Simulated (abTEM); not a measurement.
# Atom columns of Mn₃AlC along [001]: a STEM simulation

Mn₃AlC, cubic, space group Pm3̄m (No. 221); a = 3.810 Å. Multislice simulation (abTEM) with 100 keV electrons focused to a probe of 25 mrad half-angle, through 38 Å of crystal along [001], with the atoms at rest. The potential is that of free atoms plus the change by bonding from a density by PBE in GPAW (a 550 eV cutoff and 6 × 6 × 6 k-points). The annular bright-field detector collects from 12 to 25 mrad. Symbols in the lower left quarter mark the atom columns.

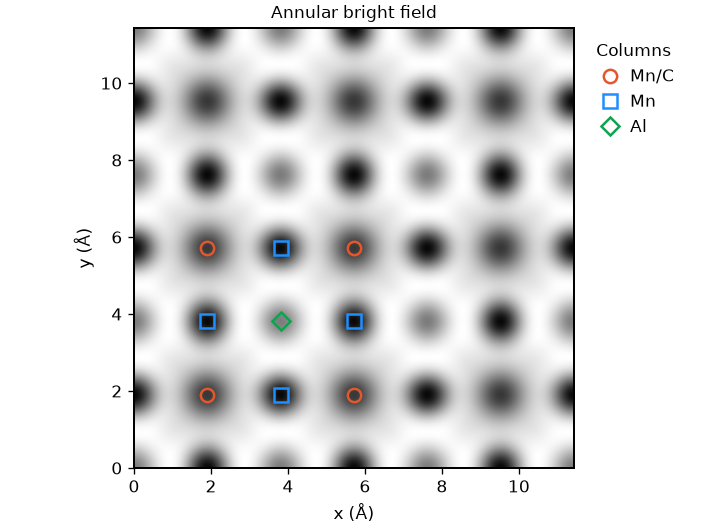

In the annular bright field atoms are dark: the Mn column lies about 44 % under the open gap, Mn/C about 34 % and Al about 22 %. The Mn/C column, the heaviest one, isn't the darkest, so darkness doesn't rank the columns by weight here. In the length of one repeat the Mn/C column holds two atoms and the Mn column one.

Whether Mn₃AlC takes this structure at room conditions isn't tested here.

Cost of the run (abTEM, STEM image, Mn3AlC): 6.5 s of wall time on 1 thread of Intel Xeon at 2.60GHz (Ice Lake), shared host.
